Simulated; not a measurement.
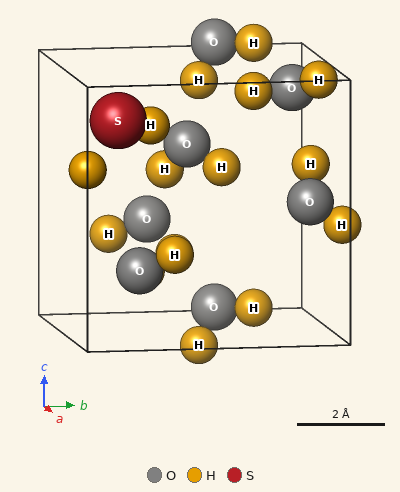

The input geometry (spheres-only view of the cell of the calculation, seen slightly off an axis).

## H$_{14}$SO$_{6}$: molecular dynamics (part 1 of 2)

System: H$_{14}$SO$_{6}$ (disordered cell, 21 atoms in the cell).
Method: DFT LDA, scalar-relativistic, plane waves, PAW, no spin polarisation.

It belongs to a series of runs on one base structure; here: dynamics from the start.

### What the program printed
```
Warning: md: disabling space-group detection — thermal motion breaks the input geometry's symmetry, so no spatial operation reduces the k-mesh or symmetrises the density; time reversal is kept, so that k and −k are solved as one point where they differ and the mesh holds both, and exact exchange and, on two spinor components, a DFT+U term hold to it where the run has them: on two components no moment then forms, and a state that bears one, which a typed moment (crystal.atoms[].spin; refused beside efield: under a hybrid functional) reaches, can lie lower, under hf by electronvolts; crystal.symmetry.detect: false (a key that needs symmetry detection or time reversal refuses this as the deck is read) with time_reversal: false beside it drops time reversal too
Engine: dft, x86_64-unknown-linux-gnu
Pseudopotentials: kind: paw
Pseudopotential: O, paw, valence charge 6, recommended cutoff 420 eV (normal), O.paw
Pseudopotential: H, paw, valence charge 1, recommended cutoff 420 eV (normal), H.paw
Pseudopotential: S, paw, valence charge 6, recommended cutoff 420 eV (normal), S.paw
Functional definition: SPW92
  exchange = slater_x
  correlation = pw_c
Crystal: 21 atoms, lattice volume = 240.000 Å³
Basis set: ecut = 420 eV, 4697 PW (Γ)
Bands: 49, of which v1, the nominal top of the filled ones, is band 28 counted from 1 (27 counted from 0)
Symmetry: 1 space group operations
k-points: 1
Non-local potential: O, projectors of the file, l = 0: 2, l = 1: 2, l = 2: 1
Non-local potential: H, projectors of the file, l = 0: 2, l = 1: 1
Non-local potential: S, projectors of the file, l = 0: 2, l = 1: 2, l = 2: 2
PAW form: soft (Blöchl's): semilocal exchange-correlation on the pseudo side does not see the compensation charge
PAW frozen core: O, regenerated for the run's functional, and the local potential with it (the file was generated under x = pbe(κ = 0.804, μ = 0.2195149727645171), c = pbe(β = 0.06672455060314922))
PAW frozen core: S, regenerated for the run's functional, and the local potential with it (the file was generated under x = pbe(κ = 0.804, μ = 0.2195149727645171), c = pbe(β = 0.06672455060314922))
PAW one-centre angular grid: O, 110 points (default); XC on 64 Gauss nodes
PAW one-centre angular grid: H, 110 points (default); XC on 64 Gauss nodes
PAW one-centre angular grid: S, 110 points (default); XC on 64 Gauss nodes
Initial density: superposition of atomic densities (neutral atoms: chi_scale 0, normalization atom), corrected by the library's trained network
Initial wavefunctions: pseudopotential atomic-orbital guess
Functional: x = slater, c = lda
SCF iter   1: F=—  HF=-4421.461409 eV  |F-HF|=—  |Δ(HF+E_count)|=         —  Δρ=7.65e-3  dr2=9.45e-2  ethr=1.77e-3  ⟨swp⟩=6.0  Hψ=236  notcnv=0  defer=12
preconditioner: auto → Resta (q_TF=auto, 2.141 Å⁻¹)  ε∞=2.2  [insulator: Δε(μ)=3.541 eV  Ē_g=16.235 eV  σ=0.020 eV  W_gap=1.00  n_scr=32 (ndim 8)  ℏωp=17.9 eV  f_vac=0.268  D(μ)=0.00/eV (n_scr^D=0)  ε∞_Penn≈2.2]
SCF iter   2: F=—  HF=-4421.434905 eV  |F-HF|=—  |Δ(HF+E_count)|=   2.65e-2  Δρ=3.69e-3  dr2=1.83e-2  ethr=1.69e-4  ⟨swp⟩=3.0  Hψ=85  notcnv=0  defer=15
SCF iter   3: F=—  HF=-4421.430743 eV  |F-HF|=—  |Δ(HF+E_count)|=   4.16e-3  Δρ=1.32e-3  dr2=4.12e-3  ethr=3.27e-5  ⟨swp⟩=2.0  Hψ=63  notcnv=0  defer=15
SCF iter   4: F=—  HF=-4421.429922 eV  |F-HF|=—  |Δ(HF+E_count)|=   8.20e-4  Δρ=2.97e-4  dr2=2.20e-4  ethr=7.36e-6  ⟨swp⟩=2.0  Hψ=63  notcnv=0  defer=15
SCF iter   5: F=—  HF=-4421.429976 eV  |F-HF|=—  |Δ(HF+E_count)|=   5.38e-5  Δρ=1.34e-4  dr2=4.53e-5  ethr=3.92e-7  ⟨swp⟩=2.0  Hψ=57  notcnv=0  defer=15
SCF iter   6: F=—  HF=-4421.430009 eV  |F-HF|=—  |Δ(HF+E_count)|=   3.27e-5  Δρ=8.03e-5  dr2=1.25e-5  ethr=8.08e-8  ⟨swp⟩=2.0  Hψ=57  notcnv=0  defer=15
SCF iter   7: F=—  HF=-4421.430006 eV  |F-HF|=—  |Δ(HF+E_count)|=   3.05e-6  Δρ=1.46e-5  dr2=4.83e-7  ethr=2.22e-8  ⟨swp⟩=2.0  Hψ=56  notcnv=0  defer=15
SCF iter   8: F=—  HF=-4421.430007 eV  |F-HF|=—  |Δ(HF+E_count)|=   5.64e-7  Δρ=4.43e-6  dr2=4.62e-8  ethr=8.62e-10  ⟨swp⟩=2.0  Hψ=55  notcnv=0  defer=15
SCF iter   9: F=-4421.430007 eV  HF=-4421.430007 eV  |F-HF|=7.67e-9  |Δ(HF+E_count)|=   4.03e-8  Δρ=3.02e-6  dr2=1.72e-8  ethr=3.75e-11  ⟨swp⟩=5.0  Hψ=150  notcnv=0
SCF 1 converged in 9 iterations: F = -4421.430007 eV  dr2 = 1.72e-8
  greatest PAW one-centre occupation: 0.861 electrons in one spin orbital (limit 2), on the O atom at site 6 (counted from 0), in its partial waves of l = 0
md step     0: t =     0.00 fs  T =   952.4 K  F+E_penalty+E_count = -4421.43000656 eV  E_kin = 2.585200 eV  (9 SCF iters)
Initial density: handed on by an earlier stage of this run
Initial wavefunctions: those handed on with the density
iter 1 solved again at ethr=2.85e-5 eV; its pass at ethr=3.10e-3 eV (dr2=1.60e-2 eV) is discarded
SCF iter   1: F=—  HF=-4421.390360 eV  |F-HF|=—  |Δ(HF+E_count)|=         —  Δρ=3.83e-3  dr2=1.58e-2  ethr=2.85e-5  ⟨swp⟩=6.0  Hψ=252  notcnv=0
preconditioner: auto → Resta (q_TF=auto, 2.141 Å⁻¹)  ε∞=2.2  [insulator: Δε(μ)=3.471 eV  Ē_g=16.333 eV  σ=0.020 eV  W_gap=1.00  n_scr=32 (ndim 8)  ℏωp=17.9 eV  f_vac=0.264  D(μ)=0.00/eV (n_scr^D=0)  ε∞_Penn≈2.2]
SCF iter   2: F=—  HF=-4421.387321 eV  |F-HF|=—  |Δ(HF+E_count)|=   3.04e-3  Δρ=1.69e-3  dr2=2.61e-3  ethr=2.81e-5  ⟨swp⟩=5.0  Hψ=98  notcnv=0
SCF iter   3: F=—  HF=-4421.387074 eV  |F-HF|=—  |Δ(HF+E_count)|=   2.48e-4  Δρ=7.63e-4  dr2=5.64e-4  ethr=4.67e-6  ⟨swp⟩=2.0  Hψ=66  notcnv=0
SCF iter   4: F=—  HF=-4421.387082 eV  |F-HF|=—  |Δ(HF+E_count)|=   8.12e-6  Δρ=1.01e-4  dr2=2.71e-5  ethr=1.01e-6  ⟨swp⟩=3.0  Hψ=78  notcnv=0
SCF iter   5: F=—  HF=-4421.387086 eV  |F-HF|=—  |Δ(HF+E_count)|=   4.60e-6  Δρ=7.58e-5  dr2=1.12e-5  ethr=4.84e-8  ⟨swp⟩=2.0  Hψ=71  notcnv=0
SCF iter   6: F=—  HF=-4421.387087 eV  |F-HF|=—  |Δ(HF+E_count)|=   8.56e-7  Δρ=1.54e-5  dr2=5.50e-7  ethr=1.99e-8  ⟨swp⟩=2.0  Hψ=71  notcnv=0
SCF iter   7: F=—  HF=-4421.387088 eV  |F-HF|=—  |Δ(HF+E_count)|=   4.21e-7  Δρ=5.90e-6  dr2=6.90e-8  ethr=9.82e-10  ⟨swp⟩=2.0  Hψ=68  notcnv=0
SCF iter   8: F=-4421.387088 eV  HF=-4421.387088 eV  |F-HF|=2.56e-9  |Δ(HF+E_count)|=   2.12e-8  Δρ=2.36e-6  dr2=1.19e-8  ethr=3.75e-11  ⟨swp⟩=5.0  Hψ=143  notcnv=0
SCF 2 converged in 8 iterations: F = -4421.387088 eV  dr2 = 1.19e-8
md step     1: t =     0.50 fs  T =   935.9 K  F+E_penalty+E_count = -4421.38708769 eV  E_kin = 2.540423 eV  (8 SCF iters)
[... from here on the SCF iterations and repeated set-up lines of each step are left out, up to the last step ...]
md step     2: t =     1.00 fs  T =   896.8 K  F+E_penalty+E_count = -4421.26229604 eV  E_kin = 2.434210 eV  (8 SCF iters)
md step     3: t =     1.50 fs  T =   853.1 K  F+E_penalty+E_count = -4421.09238413 eV  E_kin = 2.315685 eV  (8 SCF iters)
md step     4: t =     2.00 fs  T =   736.9 K  F+E_penalty+E_count = -4420.92330699 eV  E_kin = 2.000251 eV  (8 SCF iters)
md step     5: t =     2.50 fs  T =   695.6 K  F+E_penalty+E_count = -4420.81195250 eV  E_kin = 1.888291 eV  (7 SCF iters)
md step     6: t =     3.00 fs  T =   684.9 K  F+E_penalty+E_count = -4420.77649127 eV  E_kin = 1.859055 eV  (7 SCF iters)
md step     7: t =     3.50 fs  T =   690.7 K  F+E_penalty+E_count = -4420.77931696 eV  E_kin = 1.874895 eV  (6 SCF iters)
md step     8: t =     4.00 fs  T =   720.7 K  F+E_penalty+E_count = -4420.77471973 eV  E_kin = 1.956382 eV  (6 SCF iters)
md step     9: t =     4.50 fs  T =   681.9 K  F+E_penalty+E_count = -4420.75289568 eV  E_kin = 1.851125 eV  (7 SCF iters)
md step    10: t =     5.00 fs  T =   642.6 K  F+E_penalty+E_count = -4420.71050187 eV  E_kin = 1.744440 eV  (8 SCF iters)
md step    11: t =     5.50 fs  T =   630.3 K  F+E_penalty+E_count = -4420.64450587 eV  E_kin = 1.711060 eV  (7 SCF iters)
md step    12: t =     6.00 fs  T =   614.8 K  F+E_penalty+E_count = -4420.56034455 eV  E_kin = 1.668734 eV  (7 SCF iters)
md step    13: t =     6.50 fs  T =   580.9 K  F+E_penalty+E_count = -4420.45860477 eV  E_kin = 1.576792 eV  (6 SCF iters)
md step    14: t =     7.00 fs  T =   530.9 K  F+E_penalty+E_count = -4420.36180422 eV  E_kin = 1.441143 eV  (6 SCF iters)
md step    15: t =     7.50 fs  T =   516.1 K  F+E_penalty+E_count = -4420.30513507 eV  E_kin = 1.401029 eV  (6 SCF iters)
md step    16: t =     8.00 fs  T =   534.2 K  F+E_penalty+E_count = -4420.30099847 eV  E_kin = 1.450142 eV  (7 SCF iters)
md step    17: t =     8.50 fs  T =   509.6 K  F+E_penalty+E_count = -4420.32734804 eV  E_kin = 1.383273 eV  (7 SCF iters)
md step    18: t =     9.00 fs  T =   539.4 K  F+E_penalty+E_count = -4420.35032004 eV  E_kin = 1.464128 eV  (6 SCF iters)
md step    19: t =     9.50 fs  T =   555.9 K  F+E_penalty+E_count = -4420.36018564 eV  E_kin = 1.508853 eV  (7 SCF iters)
md step    20: t =    10.00 fs  T =   594.4 K  F+E_penalty+E_count = -4420.35435748 eV  E_kin = 1.613504 eV  (8 SCF iters)
md step    21: t =    10.50 fs  T =   565.4 K  F+E_penalty+E_count = -4420.34464556 eV  E_kin = 1.534839 eV  (6 SCF iters)
md step    22: t =    11.00 fs  T =   590.0 K  F+E_penalty+E_count = -4420.32475604 eV  E_kin = 1.601618 eV  (7 SCF iters)
md step    23: t =    11.50 fs  T =   569.4 K  F+E_penalty+E_count = -4420.29342209 eV  E_kin = 1.545613 eV  (7 SCF iters)
md step    24: t =    12.00 fs  T =   568.2 K  F+E_penalty+E_count = -4420.25858623 eV  E_kin = 1.542451 eV  (7 SCF iters)
md step    25: t =    12.50 fs  T =   559.2 K  F+E_penalty+E_count = -4420.21609391 eV  E_kin = 1.517870 eV  (6 SCF iters)
md step    26: t =    13.00 fs  T =   570.3 K  F+E_penalty+E_count = -4420.17430428 eV  E_kin = 1.548140 eV  (6 SCF iters)
md step    27: t =    13.50 fs  T =   585.4 K  F+E_penalty+E_count = -4420.15341227 eV  E_kin = 1.589034 eV  (6 SCF iters)
md step    28: t =    14.00 fs  T =   568.0 K  F+E_penalty+E_count = -4420.15907138 eV  E_kin = 1.541858 eV  (7 SCF iters)
md step    29: t =    14.50 fs  T =   567.8 K  F+E_penalty+E_count = -4420.18347181 eV  E_kin = 1.541304 eV  (6 SCF iters)
md step    30: t =    15.00 fs  T =   605.7 K  F+E_penalty+E_count = -4420.21949460 eV  E_kin = 1.644030 eV  (7 SCF iters)
md step    31: t =    15.50 fs  T =   636.1 K  F+E_penalty+E_count = -4420.25400033 eV  E_kin = 1.726589 eV  (6 SCF iters)
md step    32: t =    16.00 fs  T =   646.4 K  F+E_penalty+E_count = -4420.28710738 eV  E_kin = 1.754548 eV  (7 SCF iters)
md step    33: t =    16.50 fs  T =   682.0 K  F+E_penalty+E_count = -4420.30974840 eV  E_kin = 1.851349 eV  (6 SCF iters)
md step    34: t =    17.00 fs  T =   676.4 K  F+E_penalty+E_count = -4420.29861623 eV  E_kin = 1.836095 eV  (7 SCF iters)
md step    35: t =    17.50 fs  T =   648.6 K  F+E_penalty+E_count = -4420.25883504 eV  E_kin = 1.760554 eV  (6 SCF iters)
md step    36: t =    18.00 fs  T =   623.9 K  F+E_penalty+E_count = -4420.22047109 eV  E_kin = 1.693552 eV  (6 SCF iters)
md step    37: t =    18.50 fs  T =   656.3 K  F+E_penalty+E_count = -4420.19785233 eV  E_kin = 1.781622 eV  (7 SCF iters)
md step    38: t =    19.00 fs  T =   658.2 K  F+E_penalty+E_count = -4420.18900448 eV  E_kin = 1.786636 eV  (6 SCF iters)
md step    39: t =    19.50 fs  T =   677.1 K  F+E_penalty+E_count = -4420.18777207 eV  E_kin = 1.837935 eV  (6 SCF iters)
md step    40: t =    20.00 fs  T =   642.7 K  F+E_penalty+E_count = -4420.19302887 eV  E_kin = 1.744599 eV  (8 SCF iters)
md step    41: t =    20.50 fs  T =   680.3 K  F+E_penalty+E_count = -4420.18813809 eV  E_kin = 1.846672 eV  (6 SCF iters)
md step    42: t =    21.00 fs  T =   720.6 K  F+E_penalty+E_count = -4420.15592493 eV  E_kin = 1.956174 eV  (7 SCF iters)
md step    43: t =    21.50 fs  T =   740.8 K  F+E_penalty+E_count = -4420.09840156 eV  E_kin = 2.010898 eV  (6 SCF iters)
md step    44: t =    22.00 fs  T =   775.8 K  F+E_penalty+E_count = -4420.03293353 eV  E_kin = 2.105812 eV  (7 SCF iters)
md step    45: t =    22.50 fs  T =   727.2 K  F+E_penalty+E_count = -4419.97931672 eV  E_kin = 1.974033 eV  (7 SCF iters)
md step    46: t =    23.00 fs  T =   666.7 K  F+E_penalty+E_count = -4419.95030013 eV  E_kin = 1.809623 eV  (6 SCF iters)
md step    47: t =    23.50 fs  T =   680.5 K  F+E_penalty+E_count = -4419.95775449 eV  E_kin = 1.847132 eV  (7 SCF iters)
md step    48: t =    24.00 fs  T =   733.2 K  F+E_penalty+E_count = -4419.99972278 eV  E_kin = 1.990325 eV  (7 SCF iters)
md step    49: t =    24.50 fs  T =   768.4 K  F+E_penalty+E_count = -4420.02553033 eV  E_kin = 2.085861 eV  (7 SCF iters)
md step    50: t =    25.00 fs  T =   713.2 K  F+E_penalty+E_count = -4420.00324746 eV  E_kin = 1.935985 eV  (8 SCF iters)
md step    51: t =    25.50 fs  T =   743.6 K  F+E_penalty+E_count = -4419.95077838 eV  E_kin = 2.018477 eV  (6 SCF iters)
md step    52: t =    26.00 fs  T =   724.7 K  F+E_penalty+E_count = -4419.88898248 eV  E_kin = 1.967261 eV  (7 SCF iters)
md step    53: t =    26.50 fs  T =   748.4 K  F+E_penalty+E_count = -4419.85483051 eV  E_kin = 2.031392 eV  (7 SCF iters)
md step    54: t =    27.00 fs  T =   727.0 K  F+E_penalty+E_count = -4419.84456659 eV  E_kin = 1.973513 eV  (6 SCF iters)
md step    55: t =    27.50 fs  T =   757.8 K  F+E_penalty+E_count = -4419.83411288 eV  E_kin = 2.057005 eV  (7 SCF iters)
md step    56: t =    28.00 fs  T =   773.8 K  F+E_penalty+E_count = -4419.81501493 eV  E_kin = 2.100471 eV  (6 SCF iters)
md step    57: t =    28.50 fs  T =   773.6 K  F+E_penalty+E_count = -4419.77453005 eV  E_kin = 2.099824 eV  (7 SCF iters)
md step    58: t =    29.00 fs  T =   775.9 K  F+E_penalty+E_count = -4419.71188096 eV  E_kin = 2.106257 eV  (7 SCF iters)
md step    59: t =    29.50 fs  T =   722.5 K  F+E_penalty+E_count = -4419.64800729 eV  E_kin = 1.961159 eV  (7 SCF iters)
md step    60: t =    30.00 fs  T =   708.7 K  F+E_penalty+E_count = -4419.61233664 eV  E_kin = 1.923867 eV  (8 SCF iters)
md step    61: t =    30.50 fs  T =   719.1 K  F+E_penalty+E_count = -4419.61345306 eV  E_kin = 1.952028 eV  (7 SCF iters)
md step    62: t =    31.00 fs  T =   747.8 K  F+E_penalty+E_count = -4419.65418818 eV  E_kin = 2.029903 eV  (7 SCF iters)
md step    63: t =    31.50 fs  T =   772.6 K  F+E_penalty+E_count = -4419.71487425 eV  E_kin = 2.097106 eV  (6 SCF iters)
md step    64: t =    32.00 fs  T =   774.9 K  F+E_penalty+E_count = -4419.76177016 eV  E_kin = 2.103526 eV  (6 SCF iters)
md step    65: t =    32.50 fs  T =   838.7 K  F+E_penalty+E_count = -4419.77116834 eV  E_kin = 2.276644 eV  (6 SCF iters)
md step    66: t =    33.00 fs  T =   791.9 K  F+E_penalty+E_count = -4419.74651074 eV  E_kin = 2.149550 eV  (7 SCF iters)
md step    67: t =    33.50 fs  T =   836.3 K  F+E_penalty+E_count = -4419.71958149 eV  E_kin = 2.270172 eV  (6 SCF iters)
md step    68: t =    34.00 fs  T =   843.1 K  F+E_penalty+E_count = -4419.72107017 eV  E_kin = 2.288598 eV  (7 SCF iters)
md step    69: t =    34.50 fs  T =   826.3 K  F+E_penalty+E_count = -4419.74797434 eV  E_kin = 2.242934 eV  (7 SCF iters)
md step    70: t =    35.00 fs  T =   806.1 K  F+E_penalty+E_count = -4419.76457610 eV  E_kin = 2.188108 eV  (8 SCF iters)
automatic band count: iteration 1 solves 32 bands in place of 49: the levels show a gap, and the empty bands left out lie too high to hold charge; the band table lists the bands solved (type scf.n_extra_bands for more)
preconditioner: auto → Resta (q_TF=auto, 2.141 Å⁻¹)  ε∞=2.9  [insulator: Δε(μ)=2.867 eV  Ē_g=13.080 eV  σ=0.020 eV  W_gap=1.00  n_scr=32 (ndim 8)  ℏωp=17.9 eV  f_vac=0.269  D(μ)=0.00/e
[...]
iter 1 solved again at ethr=2.10e-5 eV; its pass at ethr=3.10e-3 eV (dr2=1.18e-2 eV) is discarded
SCF iter   1: F=—  HF=-4419.910576 eV  |F-HF|=—  |Δ(HF+E_count)|=         —  Δρ=3.09e-3  dr2=1.20e-2  ethr=2.10e-5  ⟨swp⟩=5.0  Hψ=289  notcnv=0
preconditioner: auto → Resta (q_TF=auto, 2.141 Å⁻¹)  ε∞=2.3  [insulator: Δε(μ)=3.381 eV  Ē_g=16.027 eV  σ=0.020 eV  W_gap=1.00  n_scr=32 (ndim 8)  ℏωp=17.9 eV  f_vac=0.243  D(μ)=0.00/eV (n_scr^D=0)  ε∞_Penn≈2.3]
SCF iter   2: F=—  HF=-4419.908052 eV  |F-HF|=—  |Δ(HF+E_count)|=   2.52e-3  Δρ=1.56e-3  dr2=2.46e-3  ethr=2.10e-5  ⟨swp⟩=2.0  Hψ=82  notcnv=0
SCF iter   3: F=—  HF=-4419.907846 eV  |F-HF|=—  |Δ(HF+E_count)|=   2.05e-4  Δρ=5.68e-4  dr2=6.29e-4  ethr=4.40e-6  ⟨swp⟩=2.0  Hψ=94  notcnv=0
SCF iter   4: F=—  HF=-4419.907725 eV  |F-HF|=—  |Δ(HF+E_count)|=   1.21e-4  Δρ=1.32e-4  dr2=4.45e-5  ethr=1.12e-6  ⟨swp⟩=2.0  Hψ=72  notcnv=0
SCF iter   5: F=—  HF=-4419.907724 eV  |F-HF|=—  |Δ(HF+E_count)|=   1.04e-6  Δρ=5.90e-5  dr2=7.84e-6  ethr=7.94e-8  ⟨swp⟩=2.0  Hψ=75  notcnv=0
SCF iter   6: F=—  HF=-4419.907720 eV  |F-HF|=—  |Δ(HF+E_count)|=   3.76e-6  Δρ=2.74e-5  dr2=1.47e-6  ethr=1.40e-8  ⟨swp⟩=2.0  Hψ=73  notcnv=0
SCF iter   7: F=—  HF=-4419.907720 eV  |F-HF|=—  |Δ(HF+E_count)|=   1.23e-7  Δρ=5.37e-6  dr2=8.88e-8  ethr=2.63e-9  ⟨swp⟩=2.0  Hψ=71  notcnv=0
SCF iter   8: F=-4419.907720 eV  HF=-4419.907720 eV  |F-HF|=1.02e-8  |Δ(HF+E_count)|=   1.06e-7  Δρ=1.88e-6  dr2=9.84e-9  ethr=3.75e-11  ⟨swp⟩=5.0  Hψ=146  notcnv=0
SCF 301 converged in 8 iterations: F = -4419.907720 eV  dr2 = 9.84e-9
md step   300: t =   150.00 fs  T =  1014.7 K  F+E_penalty+E_count = -4419.90772037 eV  E_kin = 2.754245 eV  (8 SCF iters)
```

Cost: the LDA dynamics run behind this (21 atoms in its input) took 2.6 min (wall time) on one thread of AMD EPYC 7B13 (Zen 3), with a peak memory of 0.39 GiB. The command was `dft run input.yaml --threads 1 --pin off --max-ram 3072MiB --backend cpu --events-out ev --progress --plain --runs-dir out`. The host was shared, and the program was a development build.
